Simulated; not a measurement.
# The potential step between two gates: 2H-MoTe2 bilayer, 2H (AA')

Two oppositely charged gates put a neutral stack in a displacement field D. The voltage between them is D/ε₀ times an electrical distance, shorter than the real one because the stack screens.

How it was computed: unnamed code, plane waves with PAW datasets (the program's set soft_1), PBE-D3(BJ); isolated slab, charged sheets 5 Å from the outer atoms behind model barriers, atoms held. Voltages count from the uncharged case.

| run | D/ε₀ (V/nm) | step in an electron's potential, upper less lower gate (eV) |
| --- | --- | --- |
| run 1 | −1.810 | −1.440 |
| run 2 | 0.000 | 0.000 |
| run 3 | 0.905 | 0.720 |
| run 4 | 1.810 | 1.440 |
| run 5 | 2.714 | 2.159 |
| run 6 | 3.619 | ? |

**Question.** What value belongs in the row marked “?”, and how far can the other rows tell?

A least-squares line through the 5 rows shown has slope 0.7955 and intercept 0.0000; no row lies more than 0.001 eV off it. The size of the slope, 0.796 nm, is the electrical distance; the sheets are 2.049 nm apart, and screening reaches beyond the outer atoms. At 3.619 it gives 0.7955 × 3.619 + 0.0000 = 2.879 eV, beyond the rows fitted. Rounding and scatter of the rows alone allow about ±0.001 eV there.

The run itself gives 2.878 eV: a miss of −0.001 eV, or 0.0 % of the value. Screening stays linear to within 1 % over this range.

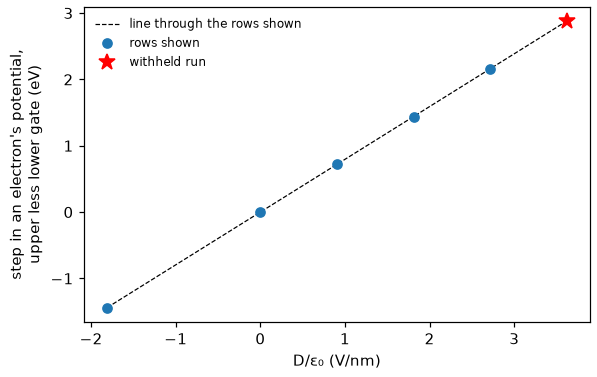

The fit and the withheld run.

**Limits.** The gates are model sheets, not atoms. Spin-orbit coupling is left out, which changes the bands of elements this heavy.

Wall times in the study that this comes from, which may hold more runs than are used here (PBE-D3(BJ), Te2Mo, 6 atoms, cutoff 420 eV), all on 4 threads of Arm Neoverse V2, shared host:

| run | k-mesh | runs | wall time |
| --- | --- | --- | --- |
| cell relaxation | 12×12×1 | 1 | 67 s |
| SCF, bands and DOS | 24×24×1 | 3 | 96 to 100 s each |
| SCF and bands | 24×24×1 | 3 | 94 to 96 s each |
